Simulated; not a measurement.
# Metal on semiconductor: SiC/AlN/TiB2, part 3 of 6

Wanted: barrier heights, local density of states and T(E) for SiC/AlN/TiB2. The semiconductor is SiC zinc blende(111), undoped, with its far face capped by hydrogen, and the metal is TiB2 AlB2(0001), with AlN zinc blende(111) between them (whole bilayers). After relaxation the nearest pair at the metal is B–Al at 2.63 Å, at a slant. The common net has a side of 3.097 Å, which strains the semiconductor by +0.0 %, the layer between by -0.5 % and the metal by +2.2 %, against typed lattice constants near PBE's. The first steps treat the bulk crystals alone.

PBE DFT, plane waves, PAW files (the session's first sound run).

So far. Step 2 (Layer spacing of the electrode, 6 atoms, electrode SiC …): Little changed from the start: no atom moved by 0.005 Å and no cell edge by 0.1 %.

### Step 4. Relaxing the interfaces

System of this step: SiC/AlN/TiB2. The cell holds 21 atoms: 3 C, 3 Si, 3 N, 3 Al, 6 B, 2 Ti and 1 H. Its edges and angles: a = 3.097 Å, b = 3.097 Å, c = 36.755 Å, α = 90.0°, β = 90.0°, γ = 120.0°. Vacuum lies along c.

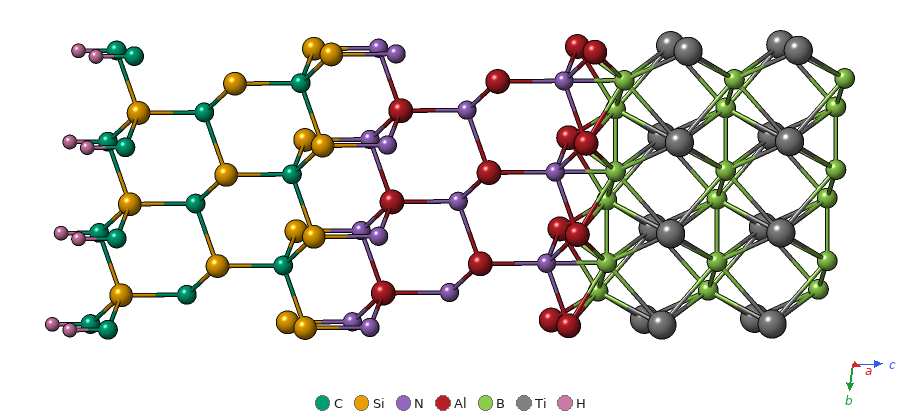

The cell of this step (carbon teal, silicon orange, nitrogen purple, aluminium red, boron green, titanium grey, hydrogen pink). 1×3×1 cells are drawn. Some periodic images of atoms are drawn too.

The bonds at the contact set its dipole, and with it the barrier heights, so the interface is relaxed first in a short slab. The dipole correction removes the field between the unlike outer faces.

Input file input.yaml:

```yaml
crystal:
  lattice:
    - [3.097, 0.0, 0.0]
    - [-1.5485, 2.6820806755, 0.0]
    - [0.0, 0.0, 36.7553790235]
  atoms:
    - { symbol: C, position: [0.0, 0.0, 0.2176552171] }
    - { symbol: Si, position: [0.33333333, 0.66666667, 0.2348558775] }
    - { symbol: C, position: [0.33333333, 0.66666667, 0.2864578586] }
    - { symbol: Si, position: [0.66666667, 0.33333333, 0.303658519] }
    - { symbol: C, position: [0.66666667, 0.33333333, 0.3552605001] }
    - { symbol: Si, position: [0.0, 0.0, 0.3724611605] }
    - { symbol: "N", position: [0.0, 0.0, 0.4233380675] }
    - { symbol: Al, position: [0.33333333, 0.66666667, 0.4406722451] }
    - { symbol: "N", position: [0.33333333, 0.66666667, 0.492674778] }
    - { symbol: Al, position: [0.66666667, 0.33333333, 0.5100089556] }
    - { symbol: "N", position: [0.66666667, 0.33333333, 0.5620114885] }
    - { symbol: Al, position: [0.0, 0.0, 0.5793456662] }
    - { symbol: B, position: [0.33333333, 0.66666667, 0.6093086519] }
    - { symbol: B, position: [0.66666667, 0.33333333, 0.6093086519] }
    - { symbol: Ti, position: [0.0, 0.0, 0.6525676847] }
    - { symbol: B, position: [0.33333333, 0.66666667, 0.6958267174] }
    - { symbol: B, position: [0.66666667, 0.33333333, 0.6958267174] }
    - { symbol: Ti, position: [0.0, 0.0, 0.7390857502] }
    - { symbol: B, position: [0.33333333, 0.66666667, 0.7823447829] }
    - { symbol: B, position: [0.66666667, 0.33333333, 0.7823447829] }
    - { symbol: H, position: [0.0, 0.0, 0.1877276247] }
kpoints:
  mp_grid: { grid: [8, 8, 1] }
scf:
  occupations: { method: fermi_dirac, width: 0.1 }
  max_iter: 150
hamiltonian:
  xc: pbe
efield:
  axis: 3
  dipole_correction: true
relax:
  f_tol: 0.04
  max_steps: 60
output:
  forces: true
```

On the command line:

```sh
> dft run input.yaml --threads 4 --pin off --max-ram 16384MiB --backend cpu --events-out ev --progress --plain --runs-dir out
```

Numbers of over 12 decimals in the logs are rounded to 6 here.

Log:

```text
[...]
Crystal: 21 atoms, lattice volume = 305.305 Å³
Basis set: ecut = 420 eV, 5919 PW (Γ), exchange–correlation on 48×48×500 points (8 copies of the dense FFT grid, shifted against one another)
Bands: 67, of which v1, the nominal top of the filled ones, is band 46 counted from 1 (45 counted from 0)
Symmetry: 6 space group operations
[...]
k-points: 10 of 64 (time reversal used)
[...]
SCF iter   1: F=—  HF=-11385.610963 eV  |F-HF|=—  |Δ(HF+E_count)|=         —  Δρ=7.44e-3  dr2=1.01e1  ethr=1.77e-3  p=-0.123 e·Å  D=-7.32e-2 V/Å  ΔV_dip=2.69 eV  dr2_dipole=5.93e0  V_vac-E_F(+/−)=5.87/3.18 eV  ⟨swp⟩=13.4  Hψ=4618  notcnv=0  defer=22
efield: sawtooth ramp at fractional position 0.9350 (placed from the atoms, in the widest stretch of the axis that holds none; the zero of the levels goes with the place), width 0.1000; the density the first Hamiltonian is built on has a dipole p = -0.123 e·Å; the dipole correction subtracts the counter field D = -7.32e-2 V/Å, which shifts the + side's vacuum level by +2.69 eV against the − side's; the planar-averaged density in the ramp window peaks in size at 7.6e-5 e/Å³
[...]
SCF iter   2: F=—  HF=-11640.383113 eV  |F-HF|=—  |Δ(HF+E_count)|=    2.55e2  Δρ=2.88e-1  dr2=4.70e4  ethr=1.77e-3  p=-1.028 e·Å  D=-6.09e-1 V/Å  ΔV_dip=22.39 eV  dr2_dipole=5.42e4  V_vac-E_F(+/−)=15.81/-6.58 eV  ⟨swp⟩=32.5  Hψ=11496  notcnv=0  defer=90  recentre
[...]
SCF iter  16: F=-11385.209894 eV  HF=-11385.209912 eV  |F-HF|=1.75e-5  |Δ(HF+E_count)|=   8.14e-7  Δρ=1.17e-5  dr2=9.50e-6  ethr=4.40e-8  p=-0.183 e·Å  D=-1.08e-1 V/Å  ΔV_dip=3.99 eV  dr2_dipole=8.64e-6  V_vac-E_F(+/−)=6.17/2.18 eV  ⟨swp⟩=5.0  Hψ=2041  notcnv=0
SCF 1 converged in 16 iterations: F = -11385.209894 eV  dr2 = 9.50e-6
[...]
relax step   1: F+E_penalty+E_count = -11385.20989432 eV  Δ(F+E_penalty+E_count) = +0.000e0 eV  max|allowed force component| = 5.685e0 eV/Å  Δτ_max = 0.0000 Å  (16 SCF iters, dr2 threshold 4.00e-5 eV, accepted)
[...]
SCF iter   1: F=—  HF=-11386.838126 eV  |F-HF|=—  |Δ(HF+E_count)|=         —  Δρ=1.31e-2  dr2=3.33e0  ethr=3.10e-3  p=-0.183 e·Å  D=-1.08e-1 V/Å  ΔV_dip=3.99 eV  dr2_dipole=8.49e-2  V_vac-E_F(+/−)=6.11/2.13 eV  ⟨swp⟩=9.4  Hψ=3187  notcnv=0  defer=46
efield: sawtooth ramp at fractional position 0.9350 (handed on by an earlier solve), width 0.1000; the density the first Hamiltonian is built on has a dipole p = -0.183 e·Å; the dipole correction subtracts the counter field D = -1.08e-1 V/Å, which shifts the + side's vacuum level by +3.99 eV against the − side's; the planar-averaged density in the ramp window peaks in size at 8.8e-6 e/Å³
[...]
SCF iter   2: F=—  HF=-11386.686059 eV  |F-HF|=—  |Δ(HF+E_count)|=   1.52e-1  Δρ=7.60e-3  dr2=4.00e-1  ethr=3.10e-3  p=-0.206 e·Å  D=-1.22e-1 V/Å  ΔV_dip=4.48 eV  dr2_dipole=4.14e-2  V_vac-E_F(+/−)=6.07/1.60 eV  ⟨swp⟩=3.3  Hψ=1254  notcnv=0  defer=56
[...]
SCF iter   7: F=-11386.586858 eV  HF=-11386.586873 eV  |F-HF|=1.53e-5  |Δ(HF+E_count)|=   1.02e-5  Δρ=5.18e-5  dr2=1.93e-5  ethr=1.10e-7  p=-0.184 e·Å  D=-1.09e-1 V/Å  ΔV_dip=4.01 eV  dr2_dipole=2.61e-6  V_vac-E_F(+/−)=6.01/2.00 eV  ⟨swp⟩=3.4  Hψ=2529  notcnv=0
SCF 2 converged in 7 iterations: F = -11386.586858 eV  dr2 = 1.93e-5
relax step   2: F+E_penalty+E_count = -11386.58685797 eV  Δ(F+E_penalty+E_count) = -1.377e0 eV  max|allowed force component| = 2.515e0 eV/Å  Δτ_max = 0.1690 Å  (7 SCF iters, dr2 threshold 1.00e-4 eV, accepted)
[...]
SCF iter   8: F=-11387.436770 eV  HF=-11387.436782 eV  |F-HF|=1.18e-5  |Δ(HF+E_count)|=   8.82e-7  Δρ=2.43e-5  dr2=9.14e-6  ethr=1.10e-7  p=-0.182 e·Å  D=-1.08e-1 V/Å  ΔV_dip=3.95 eV  dr2_dipole=4.28e-6  V_vac-E_F(+/−)=5.93/1.98 eV  ⟨swp⟩=3.4  Hψ=2283  notcnv=0
SCF 3 converged in 8 iterations: F = -11387.436770 eV  dr2 = 9.14e-6
relax step   3: F+E_penalty+E_count = -11387.43677032 eV  Δ(F+E_penalty+E_count) = -8.499e-1 eV  max|allowed force component| = 2.910e0 eV/Å  Δτ_max = 0.2000 Å  (8 SCF iters, dr2 threshold 1.00e-4 eV, accepted)
[...]
relax step   4: F+E_penalty+E_count = -11388.23505606 eV  Δ(F+E_penalty+E_count) = -7.983e-1 eV  max|allowed force component| = 1.232e0 eV/Å  Δτ_max = 0.1947 Å  (6 SCF iters, dr2 threshold 1.00e-4 eV, accepted)
[...]
relax step   5: F+E_penalty+E_count = -11388.51518180 eV  Δ(F+E_penalty+E_count) = -2.801e-1 eV  max|allowed force component| = 5.413e-1 eV/Å  Δτ_max = 0.2000 Å  (11 SCF iters, dr2 threshold 1.00e-4 eV, accepted)
[...]
relax step   6: F+E_penalty+E_count = -11388.58384824 eV  Δ(F+E_penalty+E_count) = -6.867e-2 eV  max|allowed force component| = 3.673e-1 eV/Å  Δτ_max = 0.1299 Å  (9 SCF iters, dr2 threshold 5.25e-5 eV, accepted)
[...]
relax step   7: F+E_penalty+E_count = -11388.58856757 eV  Δ(F+E_penalty+E_count) = -4.719e-3 eV  max|allowed force component| = 7.377e-2 eV/Å  Δτ_max = 0.0173 Å  (6 SCF iters, dr2 threshold 2.60e-5 eV, accepted)
SCF iter   1: F=—  HF=-11388.589387 eV  |F-HF|=—  |Δ(HF+E_count)|=         —  Δρ=3.96e-4  dr2=2.02e-3  ethr=5.62e-5  p=-0.178 e·Å  D=-1.05e-1 V/Å  ΔV_dip=3.88 eV  dr2_dipole=8.12e-6  V_vac-E_F(+/−)=5.89/2.02 eV  ⟨swp⟩=2.1  Hψ=952  notcnv=0  defer=82
[...]
SCF iter   8: F=-11388.589029 eV  HF=-11388.589029 eV  |F-HF|=1.31e-8  |Δ(HF+E_count)|=   3.30e-8  Δρ=1.23e-6  dr2=6.47e-9  ethr=1.10e-10  p=-0.178 e·Å  D=-1.06e-1 V/Å  ΔV_dip=3.88 eV  dr2_dipole=4.56e-9  V_vac-E_F(+/−)=5.89/2.01 eV  ⟨swp⟩=5.0  Hψ=2070  notcnv=0
SCF 8 converged in 8 iterations: F = -11388.589029 eV  dr2 = 6.47e-9
relax step   8: F+E_penalty+E_count = -11388.58902942 eV  Δ(F+E_penalty+E_count) = -4.619e-4 eV  max|allowed force component| = 2.030e-2 eV/Å  Δτ_max = 0.0046 Å  (8 SCF iters, accepted)
NSCF: frozen V_eff on 10 k-points
the band table was solved once a step of the walk had ended and its energy, with any forces and stress, was formed, with the checks that follow a solve (4557 applications of the Hamiltonian). They found nothing against the state; the energy, forces and stress were not computed again (output.eigenvalues in the input reference)
SCF converged after 8 iterations
Free energy (F): -11388.589029 eV
[...]
Internal energy: -11388.467873 eV  (E = F + TS)
E sigma→0 (E₀):  -11388.528451 eV
Entropy (-TS):   -0.121156 eV (-5.769 meV/atom)
Fermi energy:    5.965635 eV
Dipole field:    D = -0.105642 V/Å  (p = -0.178242 e·Å, saw-weighted, corrected)
Work function:   Φ+ = 5.8925 eV   Φ− = 2.0096 eV
Levels:          The Fermi level and band energies are counted from a zero that moves with the ramp; work functions are not
[...]
--- Forces (eV/Å), atoms counted from 1 ---
  atom   1  C     -0.00000000     0.00000000    -0.00444596
  atom   2  Si     0.00000000    -0.00000000     0.00179118
  atom   3  C     -0.00000000     0.00000000     0.00006778
  atom   4  Si     0.00000000    -0.00000000    -0.00107872
  atom   5  C     -0.00000000     0.00000000    -0.00476317
  atom   6  Si     0.00000000    -0.00000000     0.01634109
  atom   7  N     -0.00000000     0.00000000    -0.01819667
  atom   8  Al     0.00000000    -0.00000000     0.01521603
  atom   9  N     -0.00000000     0.00000000    -0.01724125
  atom  10  Al     0.00000000    -0.00000000     0.01378467
  atom  11  N     -0.00000000     0.00000000     0.00233811
  atom  12  Al     0.00000000    -0.00000000    -0.01568566
  atom  13  B     -0.00000000     0.00000000     0.02029913
  atom  14  B      0.00000000    -0.00000000    -0.00028278
  atom  15  Ti     0.00000000    -0.00000000    -0.01120529
  atom  16  B     -0.00000000     0.00000000    -0.00064892
  atom  17  B      0.00000000    -0.00000000     0.00264055
  atom  18  Ti     0.00000000    -0.00000000    -0.00040352
  atom  19  B     -0.00000000     0.00000000     0.00025574
  atom  20  B      0.00000000    -0.00000000    -0.00000486
  atom  21  H      0.00000000    -0.00000000     0.00123127
  max |Σ_I F_I| component: 8.74e-6 eV/Å
--- Band table (eV; the first three rows and the last of 10) ---
  k-point 0: bands = [... 42 lower, 5.9624, 5.9624, 6.0134, 6.1986, 6.1986, 7.1968, 7.1968, 7.2484, ... 17 higher]
  k-point 1: bands = [... 42 lower, 4.5238, 4.7559, 5.9060, 6.8249, 7.0370, 7.3568, 7.5315, 7.6571, ... 17 higher]
  k-point 2: bands = [... 42 lower, 4.0521, 4.1726, 5.2577, 6.0754, 7.3767, 7.4292, 7.4924, 8.0433, ... 17 higher]
  k-point 9: bands = [... 42 lower, 3.5725, 4.6361, 5.2993, 6.0158, 6.5598, 7.5831, 7.9328, 8.4214, ... 17 higher]
--- Relaxed structure (8 steps of the walk, 8 accepted, 0 SCFs on fresh bases) ---
  F+E_penalty+E_count = -11388.58902942 eV   max|allowed force component| = 2.030e-2 eV/Å
  atoms:
    - { symbol: C, position: [0, 0, 0.209598] }
    - { symbol: Si, position: [0.333333, 0.666667, 0.225768] }
    - { symbol: C, position: [0.333333, 0.666667, 0.277397] }
    - { symbol: Si, position: [0.666667, 0.333333, 0.294314] }
    - { symbol: C, position: [0.666667, 0.333333, 0.346241] }
    - { symbol: Si, position: [0, 0, 0.362574] }
    - { symbol: N, position: [0, 0, 0.411480] }
    - { symbol: Al, position: [0.333333, 0.666667, 0.430634] }
    - { symbol: N, position: [0.333333, 0.666667, 0.480976] }
    - { symbol: Al, position: [0.666667, 0.333333, 0.500214] }
    - { symbol: N, position: [0.666667, 0.333333, 0.550697] }
    - { symbol: Al, position: [0, 0, 0.571749] }
    - { symbol: B, position: [0.333333, 0.666667, 0.624399] }
    - { symbol: B, position: [0.666667, 0.333333, 0.625910] }
    - { symbol: Ti, position: [0, 0, 0.668333] }
    - { symbol: B, position: [0.333333, 0.666667, 0.711779] }
    - { symbol: B, position: [0.666667, 0.333333, 0.711720] }
    - { symbol: Ti, position: [0, 0, 0.756422] }
    - { symbol: B, position: [0.333333, 0.666667, 0.796524] }
    - { symbol: B, position: [0.666667, 0.333333, 0.796507] }
    - { symbol: H, position: [0, 0, 0.179506] }
```

Run time: 60 s. Hardware: 4 threads of Arm Neoverse V1, shared host; peak memory 0.89 GiB.

This run has no spin polarisation although its electron count is odd.

Relaxation path:

| step | energy less that of the first step (eV) | largest force component (eV/Å) |
| --- | --- | --- |
| 1 | 0.0000 | 5.6853 |
| 2 | -1.3770 | 2.5150 |
| 3 | -2.2269 | 2.9102 |
| 4 | -3.0252 | 1.2322 |
| 5 | -3.3053 | 0.5413 |
| 6 | -3.3740 | 0.3673 |
| 7 | -3.3787 | 0.0738 |
| 8 | -3.3791 | 0.0203 |

Forces are held to the 6 operations that the run works with; a distortion that breaks them can't arise in this run.

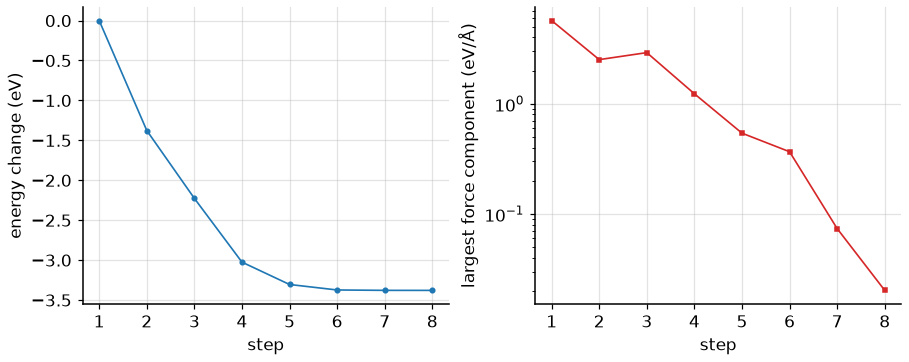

Energy and largest force along the relaxation.

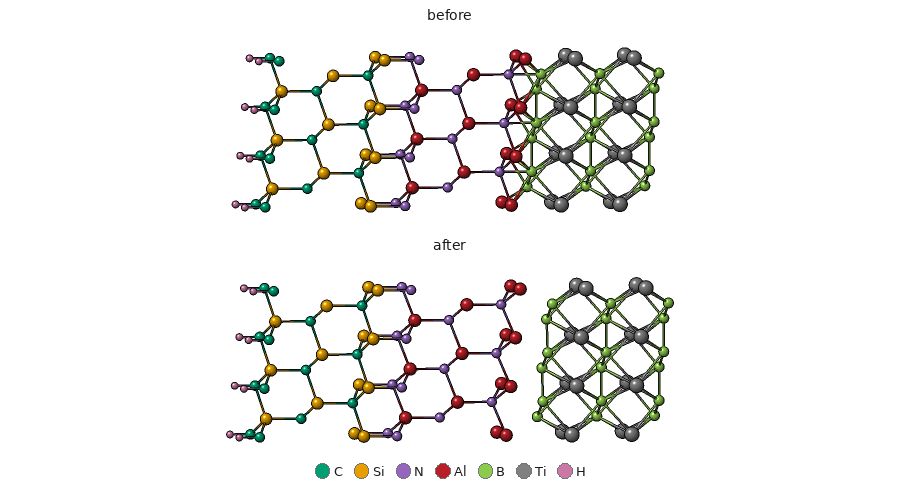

Before and after, at one scale. Bonds to atoms that aren't drawn are left out.

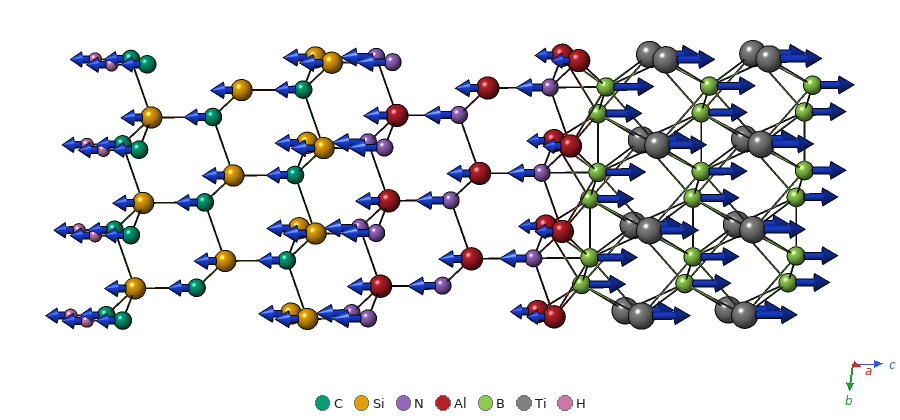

Displacements in the relaxation, exaggerated; the longest in the cell stands for 0.64 Å. 1×3×1 cells are drawn. Some periodic images of atoms are drawn too.

The atoms that moved most (Å):

| atom | dx | dy | dz | length |
| --- | --- | --- | --- | --- |
| Ti18 | 0.000 | 0.000 | 0.637 | 0.637 |
| B14 | 0.000 | 0.000 | 0.610 | 0.610 |
| B16 | 0.000 | 0.000 | 0.586 | 0.586 |
| B17 | 0.000 | 0.000 | 0.584 | 0.584 |
| Ti15 | 0.000 | 0.000 | 0.579 | 0.579 |
| B13 | 0.000 | 0.000 | 0.555 | 0.555 |
| B19 | 0.000 | 0.000 | 0.521 | 0.521 |
| B20 | 0.000 | 0.000 | 0.521 | 0.521 |

Numbers from this step:

| Quantity | Value |
| --- | --- |
| free energy | -11388.5890 eV |
| Fermi energy | 5.966 eV |

The largest force component on a free atom ends at 0.020 eV/Å. At one or more of this run's solves the program warned of density in the dipole ramp over its bound, where dipole, forces and levels can be off.

(Continued in part 4 of 6.)

[Logs are printed without paths, hosts, clocks, repeated set-up lines and the standing remarks that a program may print on its own settings, such as how far it seeks lower states.]

[Hosts, paths, dates, database ids (printed as entryN), source tags and the programs' standing remarks are cut or masked in the printed files.]
